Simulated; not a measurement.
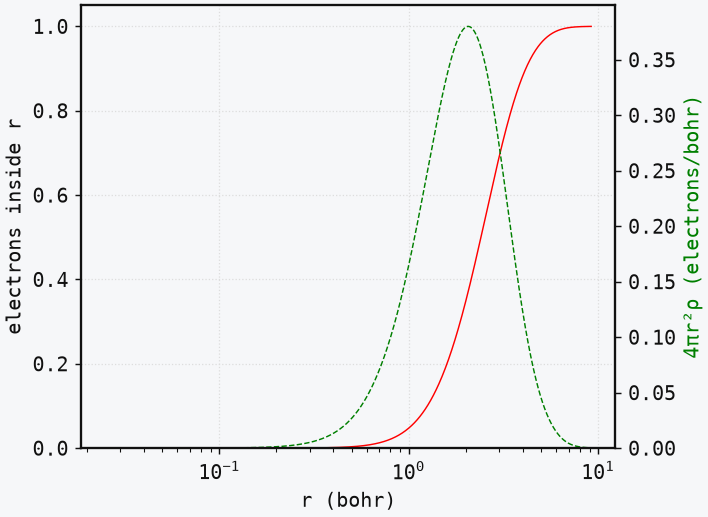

The helium ion He⁺; electrons: 2p1. Theory: non-relativistic Kohn-Sham, PW91, spin-unpolarised, spherical densities, point nucleus (computed with the in-house radial solver).

```
Z 2
configuration 2p1
relativity non-relativistic
functional pw91,pw91
spin unpolarised
nucleus point
```

The run was one of a batch (task.json lists them), launched with:
```bash
python run_ks.py task.json out
```

The plot shows the number of electrons inside radius r (solid) and the radial density 4πr²ρ (dashed).

**Describe it and give its main numbers.**

The count levels off at 1 electrons. Half of them lie within 2.40 bohr, 90 % within 4.15 bohr and 99 % within 6.11 bohr. The radial density has a single maximum, so no shell boundary shows.

The run behind this took 0.02 s of wall time on one thread of Arm Neoverse V2. The host was shared with other jobs.
